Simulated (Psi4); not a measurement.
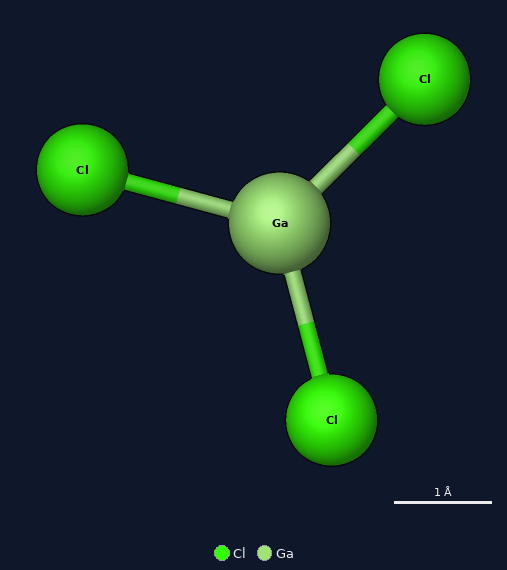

Figure 1. The structure as given in the input (ball-and-stick view, seen on its broad side). Sticks mark near contacts.

GaCl3 (charge +1): single-point calculation

System: GaCl3, charge +1, multiplicity 2.
Method: r2SCAN/aug-cc-pVDZ, UKS (Psi4 1.11).

The geometry is that of the parent species in another charge or spin state. The geometry comes from this level: PBE0-D4/def2-TZVP.

### Input (calc.in)
```
memory 1600 MB

molecule {
  1 2
  Cl     0.866700     0.371400     1.887500
  Ga     0.013800    -0.015100    -0.005100
  Cl    -0.090300    -1.995000    -0.731600
  Cl    -0.734700     1.578300    -1.171100
  symmetry c1
}

set globals {
  basis aug-cc-pVDZ
  reference uks
  puream true
  e_convergence 1e-09
  d_convergence 1e-08
  scf_type pk
  dft_radial_points 99
  dft_spherical_points 590
  maxiter 100
}

e, wfn = energy('r2scan', return_wfn=True)
oeprop(wfn, 'MULLIKEN_CHARGES', 'MAYER_INDICES', 'DIPOLE', title='R2SCAN')
print_variables()
```

Launched with:
```bash
psi4 -i calc.in -o calc.out -n 1
```

### Log
```
Psi4 1.11 release

   => Loading Basis Set <=

    Name: AUG-CC-PVDZ
    Role: ORBITAL
    Keyword: BASIS

         ---------------------------------------------------------
                                   SCF
                              UKS Reference
                        1 Threads,   1525 MiB Core
         ---------------------------------------------------------

  ==> Geometry <==

    Molecular point group: c1
    Full point group: C1

    Geometry (in Angstrom), charge = 1, multiplicity = 2:

       Center              X                  Y                   Z               Mass
    ------------   -----------------  -----------------  -----------------  -----------------
         CL           0.852839650652     0.386500000000     1.892579883551    34.968852682000
         GA          -0.000060349348     0.000000000000    -0.000020116449    68.925573500000
         CL          -0.104160349348    -1.979900000000    -0.726520116449    34.968852682000
         CL          -0.748560349348     1.593400000000    -1.166020116449    34.968852682000

  Running in c1 symmetry.

  Rotational constants: A =      0.07208  B =      0.07208  C =      0.03604 [cm^-1]
  Rotational constants: A =   2161.04332  B =   2160.76318  C =   1080.45162 [MHz]
  Nuclear repulsion =  521.658164112449413

  Charge       = 1
  Multiplicity = 2
  Electrons    = 81
  Nalpha       = 41
  Nbeta        = 40

  ==> Algorithm <==

  SCF Algorithm Type is PK.
  DIIS enabled.
  MOM disabled.
  Fractional occupation disabled.
  Guess Type is SAD.
  Energy threshold   = 1.00e-09
  Density threshold  = 1.00e-08
  Integral threshold = 1.00e-12

  ==> Primary Basis <==

  Basis Set: AUG-CC-PVDZ
    Blend: AUG-CC-PVDZ
    Number of shells: 47
    Number of basis functions: 117
    Number of Cartesian functions: 126
    Spherical Harmonics?: true
    Max angular momentum: 2

  ==> DFT Potential <==

   => LibXC <=

    Version 7.1.2

   => Composite Functional: R2SCAN <=

    r2SCAN Meta-GGA XC Functional  (0.1021/acs.jpclett.0c02405)

    Deriv               =              1
    GGA                 =           TRUE
    Meta                =           TRUE

    Exchange Hybrid     =          FALSE
    MP2 Hybrid          =          FALSE

   => Exchange Functionals <=

    1.0000   XC_MGGA_X_R2SCAN

   => Correlation Functionals <=

    1.0000   XC_MGGA_C_R2SCAN

   => LibXC Density Thresholds  <==

    XC_MGGA_C_R2SCAN:  1.00E-15
    XC_MGGA_X_R2SCAN:  1.00E-11

   => Molecular Quadrature <=

    Radial Scheme          =       TREUTLER
    Pruning Scheme         =           NONE
    Nuclear Scheme         =       TREUTLER

    Blocking Scheme        =         OCTREE
    BS radius alpha        =              1
    Pruning alpha          =              1
    Radial Points          =             99
    Spherical Points       =            590
    Total Points           =         228279
    Total Blocks           =           1885
    Max Points             =            256
    Max Functions          =            117
    Weights Tolerance      =       1.00E-15

  ==> Integral Setup <==

  Using in-core PK algorithm.
   Calculation information:
      Number of atoms:                   4
      Number of AO shells:              47
      Number of primitives:            252
      Number of atomic orbitals:       126
      Number of basis functions:       117

      Integral cutoff                 1.00e-12
      Number of threads:                 1

  Performing in-core PK
  Using 47658312 doubles for integral storage.
  We computed 614617 shell quartets total.
  Whereas there are 636756 unique shell quartets.

  ==> DiskJK: Disk-Based J/K Matrices <==

    J tasked:                  Yes
    K tasked:                   No
    wK tasked:                  No
    Memory [MiB]:             1029
    Schwarz Cutoff:          1E-12

  Cached 6.7% of DFT collocation blocks in 0.111 [GiB].

  Minimum eigenvalue in the overlap matrix is 1.2872176128E-03.
  Reciprocal condition number of the overlap matrix is 2.2075160623E-04.
    Using symmetric orthogonalization.

  ==> Pre-Iterations <==

  SCF Guess: Superposition of Atomic Densities via on-the-fly atomic UHF (no occupation information).

   -------------------------
    Irrep   Nso     Nmo
   -------------------------
     A        117     117
   -------------------------
    Total     117     117
   -------------------------

  ==> Iterations <==

                        Total Energy        Delta E     RMS |[F,P]|

   @UKS iter SAD: -3302.13057295866020   -3.30213e+03   0.00000e+00
   @UKS iter   1: -3304.09977470442072   -1.96920e+00   1.13483e-02 ADIIS/DIIS
   @UKS iter   2: -3298.93761271884068    5.16216e+00   3.88803e-02 ADIIS/DIIS
   @UKS iter   3: -3304.94375950698031   -6.00615e+00   4.18049e-03 ADIIS/DIIS
   @UKS iter   4: -3304.99401047805031   -5.02510e-02   2.96596e-03 ADIIS/DIIS
   @UKS iter   5: -3304.95314051167725    4.08700e-02   3.18425e-03 ADIIS/DIIS
   @UKS iter   6: -3305.02044429383750   -6.73038e-02   2.24936e-03 ADIIS/DIIS
   @UKS iter   7: -3305.07504668857291   -5.46024e-02   1.16383e-03 ADIIS/DIIS
   @UKS iter   8: -3305.09085575565086   -1.58091e-02   4.27940e-04 ADIIS/DIIS
   @UKS iter   9: -3305.09270886940021   -1.85311e-03   2.35520e-04 ADIIS/DIIS
   @UKS iter  10: -3305.09349910317997   -7.90234e-04   3.88396e-05 DIIS
   @UKS iter  11: -3305.09350406961403   -4.96643e-06   3.53338e-05 DIIS
   @UKS iter  12: -3305.09351996185023   -1.58922e-05   1.09548e-05 DIIS
   @UKS iter  13: -3305.09352103128458   -1.06943e-06   6.19249e-06 DIIS
   @UKS iter  14: -3305.09352145377807   -4.22493e-07   2.53279e-06 DIIS
   @UKS iter  15: -3305.09352154063390   -8.68558e-08   2.84128e-07 DIIS
   @UKS iter  16: -3305.09352154153930   -9.05402e-10   1.21537e-07 DIIS
   @UKS iter  17: -3305.09352154172802   -1.88720e-10   2.49513e-08 DIIS
   @UKS iter  18: -3305.09352154173848   -1.04592e-11   6.98188e-09 DIIS
  Energy and wave function converged.

  ==> Post-Iterations <==

   Electrons on quadrature grid:
      Nalpha   =   40.9999995865 ; deviation = -4.135e-07
      Nbeta    =   39.9999995839 ; deviation = -4.161e-07
      Ntotal   =   80.9999991704 ; deviation = -8.296e-07

   @Spin Contamination Metric:   2.626541645E-03
   @S^2 Expected:                7.500000000E-01
   @S^2 Observed:                7.526265416E-01
   @S   Expected:                5.000000000E-01
   @S   Observed:                5.000000000E-01

    Orbital Energies [Eh]
    ---------------------

    Alpha Occupied:

       1A   -372.341738     2A   -101.468240     3A   -101.468235
       4A   -101.468232     5A    -46.085562     6A    -40.810993
       7A    -40.807724     8A    -40.807723     9A     -9.628996
      10A     -9.628968    11A     -9.628964    12A     -7.371314
      13A     -7.371308    14A     -7.371305    15A     -7.370545
      16A     -7.370538    17A     -7.370538    18A     -7.363817
      19A     -7.363814    20A     -7.363810    21A     -5.771842
      22A     -4.039064    23A     -4.032966    24A     -4.032965
      25A     -1.091982    26A     -1.090333    27A     -1.090328
      28A     -1.074282    29A     -1.074280    30A     -1.029826
      31A     -1.011416    32A     -1.011415    33A     -0.683671
      34A     -0.606936    35A     -0.606931    36A     -0.561282
      37A     -0.557718    38A     -0.557711    39A     -0.549206
      40A     -0.538758    41A     -0.538755

    Alpha Virtual:

      42A     -0.309990    43A     -0.275721    44A     -0.153518
      45A     -0.153496    46A     -0.132828    47A     -0.084478
      48A     -0.084475    49A     -0.083981    50A     -0.071693
      51A     -0.058792    52A     -0.058787    53A     -0.040524
      54A     -0.040520    55A     -0.031337    56A     -0.017433
      57A     -0.017431    58A      0.006108    59A      0.007150
      60A      0.009148    61A      0.009157    62A      0.011346
      63A      0.011348    64A      0.041038    65A      0.042053
      66A      0.042055    67A      0.100354    68A      0.100364
      69A      0.111644    70A      0.121383    71A      0.139845
      72A      0.139852    73A      0.162986    74A      0.179228
      75A      0.182680    76A      0.182687    77A      0.184197
      78A      0.190269    79A      0.190276    80A      0.227656
      81A      0.227665    82A      0.243569    83A      0.352278
      84A      0.390684    85A      0.390704    86A      0.400019
      87A      0.400035    88A      0.400800    89A      0.535403
      90A      0.535410    91A      0.539424    92A      0.566292
      93A      0.566311    94A      0.569511    95A      0.698007
      96A      0.698023    97A      0.742896    98A      0.783212
      99A      0.783219   100A      0.947989   101A      0.951703
     102A      0.958346   103A      0.958366   104A      0.962454
     105A      0.962471   106A      1.022141   107A      1.028538
     108A      1.028580   109A      1.032603   110A      1.036009
     111A      1.036024   112A      1.048382   113A      1.048386
     114A      1.101905   115A      1.147689   116A      1.147703
     117A      1.284794

    Beta Occupied:

       1A   -372.341819     2A   -101.465367     3A   -101.465363
       4A   -101.465361     5A    -46.085601     6A    -40.811034
       7A    -40.807813     8A    -40.807812     9A     -9.627413
      10A     -9.627386    11A     -9.627382    12A     -7.369046
      13A     -7.369041    14A     -7.369040    15A     -7.364509
      16A     -7.364505    17A     -7.364502    18A     -7.362347
      19A     -7.362345    20A     -7.362341    21A     -5.771962
      22A     -4.039156    23A     -4.033124    24A     -4.033124
      25A     -1.089374    26A     -1.087998    27A     -1.087995
      28A     -1.074560    29A     -1.074558    30A     -1.017646
      31A     -0.997329    32A     -0.997327    33A     -0.679648
      34A     -0.598333    35A     -0.598329    36A     -0.555293
      37A     -0.531428    38A     -0.531426    39A     -0.530306
      40A     -0.530301

    Beta Virtual:

      41A     -0.515975    42A     -0.305566    43A     -0.275921
      44A     -0.149827    45A     -0.149809    46A     -0.132012
      47A     -0.084277    48A     -0.084276    49A     -0.083643
      50A     -0.070675    51A     -0.056446    52A     -0.056440
      53A     -0.039633    54A     -0.039630    55A     -0.028584
      56A     -0.015468    57A     -0.015465    58A      0.006967
      59A      0.008134    60A      0.010333    61A      0.010342
      62A      0.013423    63A      0.013425    64A      0.042799
      65A      0.050582    66A      0.050584    67A      0.105888
      68A      0.105897    69A      0.122088    70A      0.126706
      71A      0.142227    72A      0.142235    73A      0.167597
      74A      0.189670    75A      0.189748    76A      0.189757
      77A      0.193088    78A      0.197123    79A      0.197125
      80A      0.238418    81A      0.238429    82A      0.246149
      83A      0.351877    84A      0.392887    85A      0.392907
      86A      0.405972    87A      0.405989    88A      0.408059
      89A      0.545900    90A      0.545905    91A      0.563390
      92A      0.570647    93A      0.570664    94A      0.572965
      95A      0.712005    96A      0.712025    97A      0.747870
      98A      0.791244    99A      0.791254   100A      0.953533
     101A      0.970526   102A      0.976608   103A      0.976624
     104A      0.982458   105A      0.982484   106A      1.026239
     107A      1.039193   108A      1.039203   109A      1.049818
     110A      1.049861   111A      1.054968   112A      1.056834
     113A      1.056836   114A      1.118963   115A      1.152625
     116A      1.152639   117A      1.294343

    Final Occupation by Irrep:
              A
    DOCC [    40 ]
    SOCC [     1 ]
    NA   [    41 ]
    NB   [    40 ]

  @UKS Final Energy: -3305.09352154173848

   => Energetics <=

    Nuclear Repulsion Energy =            521.6581641124494126
    One-Electron Energy =               -5610.3980856060206861
    Two-Electron Energy =                1943.0699633403532971
    DFT Exchange-Correlation Energy =    -159.4235633885204493
    Empirical Dispersion Energy =           0.0000000000000000
    VV10 Nonlocal Energy =                  0.0000000000000000
    Total Energy =                      -3305.0935215417384825

  UHF NO Occupations:
  HONO-2 :   39  A 1.9996398
  HONO-1 :   40  A 1.9996393
  HONO-0 :   41  A 1.0000000
  LUNO+0 :   42  A 0.0003607
  LUNO+1 :   43  A 0.0003602
  LUNO+2 :   44  A 0.0001244
  LUNO+3 :   45  A 0.0001180

Computation Completed

Properties will be evaluated at   0.000000,   0.000000,   0.000000 [a0]

Properties computed using the SCF density matrix

 Multipole Moments:

 ------------------------------------------------------------------------------------
     Multipole            Electronic (a.u.)      Nuclear  (a.u.)        Total (a.u.)
 ------------------------------------------------------------------------------------

 L = 1.  Multiply by 2.5417464519 to convert [e a0] to [Debye]
 Dipole X            :         -0.0003328            0.0002860           -0.0000468
 Dipole Y            :         -0.0000124            0.0000000           -0.0000124
 Dipole Z            :         -0.0000454            0.0000953            0.0000499
 Magnitude           :                                                    0.0000695

 ------------------------------------------------------------------------------------

	total time  =        211 seconds =       3.52 minutes

Properties will be evaluated at   0.000000,   0.000000,   0.000000 [a0]

Properties computed using the R2SCAN density matrix

 Multipole Moments:

 ------------------------------------------------------------------------------------
     Multipole            Electronic (a.u.)      Nuclear  (a.u.)        Total (a.u.)
 ------------------------------------------------------------------------------------

 L = 1.  Multiply by 2.5417464519 to convert [e a0] to [Debye]
 Dipole X            :         -0.0003328            0.0002860           -0.0000468
 Dipole Y            :         -0.0000124            0.0000000           -0.0000124
 Dipole Z            :         -0.0000454            0.0000953            0.0000499
 Magnitude           :                                                    0.0000695

 ------------------------------------------------------------------------------------
  Mulliken Charges: (a.u.)
   Center  Symbol    Alpha    Beta     Spin     Total
       1    CL     8.69650  8.32590  0.37059 -0.02240
       2    GA    14.91059 15.02216 -0.11158  1.06725
       3    CL     8.69646  8.32597  0.37049 -0.02242
       4    CL     8.69646  8.32596  0.37050 -0.02242

   Total alpha = 41.00000, Total beta = 40.00000, Total charge =  1.00000

  Mayer Bond Indices:

  Total Bond Index:
  Irrep: 1 Size: 4 x 4

                 1                   2                   3                   4

    1     0.00000000000000     0.97308367023294     0.27102179081761     0.27100276420712
    2     0.97308367023294     0.00000000000000     0.97316416723557     0.97317320618352
    3     0.27102179081761     0.97316416723557     0.00000000000000     0.27095810034511
    4     0.27100276420712     0.97317320618352     0.27095810034511     0.00000000000000

  Alpha Contribution:
  Irrep: 1 Size: 4 x 4

                 1                   2                   3                   4

    1     0.00000000000000     0.46171616874348     0.03536764318269     0.03535897526379
    2     0.46171616874348     0.00000000000000     0.46179173016603     0.46177894833522
    3     0.03536764318269     0.46179173016603     0.00000000000000     0.03535486812241
    4     0.03535897526379     0.46177894833522     0.03535486812241     0.00000000000000

  Beta Contribution:
  Irrep: 1 Size: 4 x 4

                 1                   2                   3                   4

    1     0.00000000000000     0.51136750148945     0.23565414763491     0.23564378894333
    2     0.51136750148945     0.00000000000000     0.51137243706953     0.51139425784831
    3     0.23565414763491     0.51137243706953     0.00000000000000     0.23560323222270
    4     0.23564378894333     0.51139425784831     0.23560323222270     0.00000000000000

  Atomic Valences:

 #  #
 Irrep: 1
      1:    1.515108225257663
      2:    2.919421043652024
      3:    1.515144058398282
      4:    1.515134070735751

  Variable Map:
  ----------------------------------------------------------------------------
  "CURRENT ENERGY"              =>   -3305.093521541738
  "CURRENT REFERENCE ENERGY"    =>   -3305.093521541738
  "DD SOLVATION ENERGY"         =>       0.000000000000
  "DFT FUNCTIONAL TOTAL ENERGY" =>   -3305.093521541738
  "DFT TOTAL ENERGY"            =>   -3305.093521541738
  "DFT VV10 ENERGY"             =>       0.000000000000
  "DFT XC ENERGY"               =>    -159.423563388520
  "GRID ELECTRONS ALPHA"        =>      40.999999586538
  "GRID ELECTRONS BETA"         =>      39.999999583885
  "GRID ELECTRONS TOTAL"        =>      80.999999170423
  "NUCLEAR REPULSION ENERGY"    =>     521.658164112449
  "ONE-ELECTRON ENERGY"         =>   -5610.398085606021
  "PCM POLARIZATION ENERGY"     =>       0.000000000000
  "PE ENERGY"                   =>       0.000000000000
  "SCF ITERATION ENERGY"        =>   -3305.093521541738
  "SCF ITERATIONS"              =>      18.000000000000
  "SCF TOTAL ENERGY"            =>   -3305.093521541738
  "TWO-ELECTRON ENERGY"         =>    1943.069963340353
  "XC GRID RADIAL POINTS"       =>      99.000000000000
  "XC GRID SPHERICAL POINTS"    =>     590.000000000000
  "XC GRID TOTAL POINTS"        =>  228279.000000000000

  Array Variable Map:
  ----------------------------------------------------------------------------
  "CURRENT DIPOLE"              =>      -0.000046778734 ... 0.000049905689 1 by 3
  "R2SCAN DIPOLE"               =>      -0.000046778734 ... 0.000049905689 1 by 3
  "SCF DIPOLE"                  =>      -0.000046778734 ... 0.000049905689 1 by 3
  "SCF TOTAL ENERGIES"          =>   -3302.130572958660 ... -3305.093521541738 1 by 19

    Psi4 run time: 0:03:30.60
```

### Key numbers

```csv
quantity,value
outcome,converged
total energy,−3305.093522 hartree
basis functions,117
⟨S²⟩,0.753
hardware,"1 thread of AMD EPYC (Zen 3), 12 GiB of memory available, shared host"
wall time,3.5 min
peak memory,0.91 GiB
```
